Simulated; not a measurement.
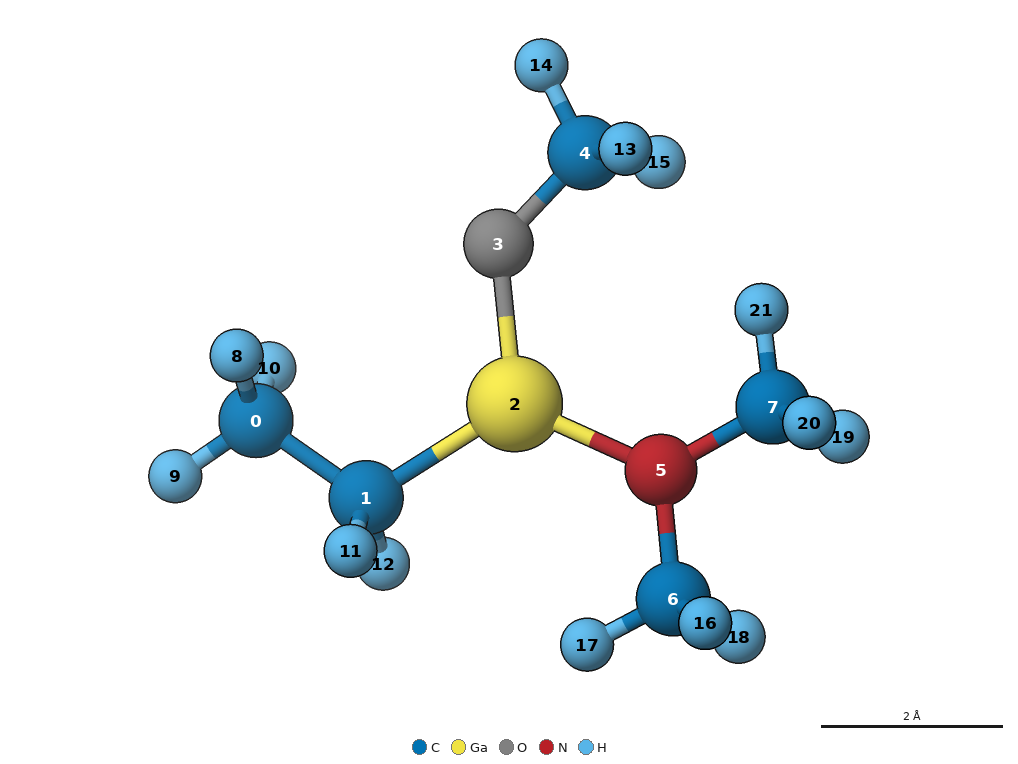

The picture shows the input geometry. Atoms are numbered from 0, in the order of the input.

Input:

```yaml
crystal:
  periodic: [false, false, false]
  atoms:
    - {symbol: C, position_ang: [1.962026, -1.121112, -2.382471]}
    - {symbol: C, position_ang: [1.954022, -0.608736, -0.946187]}
    - {symbol: Ga, position_ang: [0.169960, -0.123087, -0.290697]}
    - {symbol: O, position_ang: [-1.161626, -0.347004, -1.467824]}
    - {symbol: C, position_ang: [-2.528392, -0.103045, -1.322628]}
    - {symbol: N, position_ang: [-0.166667, 0.512478, 1.387359]}
    - {symbol: C, position_ang: [0.907773, 0.688396, 2.330071]}
    - {symbol: C, position_ang: [-1.444879, 0.885686, 1.931252]}
    - {symbol: H, position_ang: [1.340346, -2.011626, -2.495535]}
    - {symbol: H, position_ang: [2.974177, -1.379126, -2.708374]}
    - {symbol: H, position_ang: [1.569690, -0.376111, -3.077669]}
    - {symbol: H, position_ang: [2.369506, -1.358257, -0.264679]}
    - {symbol: H, position_ang: [2.599186, 0.270067, -0.844418]}
    - {symbol: H, position_ang: [-2.983946, -0.706831, -0.525723]}
    - {symbol: H, position_ang: [-3.035500, -0.362135, -2.258705]}
    - {symbol: H, position_ang: [-2.749813, 0.952251, -1.111711]}
    - {symbol: H, position_ang: [0.759193, 0.080471, 3.235516]}
    - {symbol: H, position_ang: [1.866246, 0.398340, 1.892369]}
    - {symbol: H, position_ang: [0.995818, 1.735807, 2.656621]}
    - {symbol: H, position_ang: [-1.459115, 1.941484, 2.242201]}
    - {symbol: H, position_ang: [-1.696553, 0.287055, 2.820032]}
    - {symbol: H, position_ang: [-2.241452, 0.745067, 1.201199]}
basis:
  gaussian: {orbitals: def2-SVP}
hamiltonian: {xc: {name: r2SCAN}, dispersion: d4}
md: {timestep: 1 fs, n_steps: 50, ensemble: nve, temperature: 300, initial_velocities: maxwell_boltzmann, seed: 85}
```

It was started with:

```sh
dft run in.yaml --threads 2 --pin off --events-out ev --progress --plain --max-ram 22528MiB --backend cuda --devices 0, --max-vram 18GiB
```

What the program printed (its end):

```
mean field -61309.90765537 eV, -2253.0975489870 hartree, gradient 8.9e-6 eV, S^2 0.000000; 0 other end points of the search recorded, 0 dependent functions left out
the calculation of the forces begins
reference -61309.90767009 eV, -2253.0975495277 hartree; 45, 45 occupied and 155, 155 virtual orbitals, 2272 factors
2272 factors; their error is unknown
mean field -61309.90765537 eV, -2253.0975489870 hartree, gradient 2.2e-5 eV, S^2 0.000000; 1 other end points of the search recorded, 0 dependent functions left out
the calculation of the forces begins
reference -61309.90767009 eV, -2253.0975495277 hartree; 45, 45 occupied and 155, 155 virtual orbitals, 2272 factors
md step    50: t =    50.00 fs  T =   136.3 K  F+E_penalty+E_count = -61310.05114546 eV  E_kin = 0.352280 eV  conserved = -61309.69886579 eV  (32 SCF iters, 3 dispersion substeps)
Total energy: -61310.05116017 eV, -2253.1028226911 hartree
Atom 0 at     1.955292    -1.251765    -2.271949 Å, force    -0.012359    -0.174528     0.437455 eV/Å
Atom 1 at     1.969028    -0.486203    -0.910251 Å, force     0.682702    -1.013424    -0.775336 eV/Å
Atom 2 at     0.183608    -0.061140    -0.334061 Å, force     0.219506     0.149109    -0.337026 eV/Å
Atom 3 at    -1.148360    -0.283750    -1.475228 Å, force    -1.360282     0.055721    -0.523962 eV/Å
Atom 4 at    -2.537289    -0.208141    -1.176960 Å, force     0.000046     0.925019     0.101214 eV/Å
Atom 5 at    -0.221050     0.398693     1.345896 Å, force     0.684029     0.302284     1.212755 eV/Å
Atom 6 at     0.871846     0.514369     2.301029 Å, force    -1.227604     0.827198     1.086173 eV/Å
Atom 7 at    -1.427406     0.925700     1.896179 Å, force    -1.104027    -0.322301     0.074629 eV/Å
Atom 8 at     1.076099    -1.920842    -2.276706 Å, force     0.037730     0.104920    -0.460414 eV/Å
Atom 9 at     2.845477    -1.938344    -2.404733 Å, force    -0.502288     0.892301    -0.073509 eV/Å
Atom 10 at     1.861937    -0.482722    -3.091634 Å, force     0.112512    -0.949285     0.390492 eV/Å
Atom 11 at     2.449916    -1.080556    -0.105756 Å, force    -0.166605    -0.085026    -0.136158 eV/Å
Atom 12 at     2.654356     0.339444    -1.065125 Å, force     0.150630     0.837063     0.320095 eV/Å
Atom 13 at    -2.781378    -0.867040    -0.297396 Å, force    -0.269855     0.134230    -0.796101 eV/Å
Atom 14 at    -3.166975    -0.395637    -2.098123 Å, force     0.605693    -0.490700     0.727809 eV/Å
Atom 15 at    -2.890124     0.841274    -0.885976 Å, force     0.574701    -0.766038    -0.099595 eV/Å
Atom 16 at     0.642072    -0.036952     3.270122 Å, force     0.368259     0.022913    -0.864906 eV/Å
Atom 17 at     1.818363     0.237890     1.865260 Å, force     0.666275    -0.442893    -0.108988 eV/Å
Atom 18 at     0.961128     1.578670     2.647449 Å, force     0.145782    -0.246673    -0.195419 eV/Å
Atom 19 at    -1.411398     2.028215     2.078580 Å, force     0.150881    -0.185918    -0.051867 eV/Å
Atom 20 at    -1.641307     0.440496     2.888923 Å, force    -0.055015     0.236538    -0.407801 eV/Å
Atom 21 at    -2.281921     0.710785     1.212521 Å, force     0.299289     0.189492     0.480459 eV/Å
Dipole moment:     0.068979     0.091149     0.265079 e Å
```

Self-consistency was reached.

Time and hardware: the run behind this (22 atoms in its input) took 98 s of wall time on one NVIDIA H100 GPU, with 2 threads of AMD EPYC 7R13. The host and GPU were shared with other jobs. The program was a development build.
